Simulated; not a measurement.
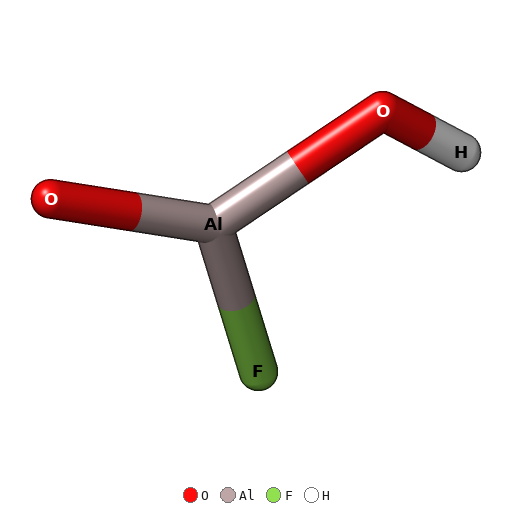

Charge −1, singlet. The geometry was computed by an optimisation with PBE0-D4/def2-TZVPD. No frequency run is at hand to confirm it as a minimum. Method: RKS PBE0-D4/def2-TZVPPD.

Q: What is the HOMO energy (Kohn–Sham orbital)?

A: −1.28 eV.

Timing: the PBE0-D4/def2-TZVPPD run behind this (5 atoms in its input) took 2.6 s of wall time on 2 threads of Arm Neoverse V1. The host was shared, so the time is rough. The program was a development build.
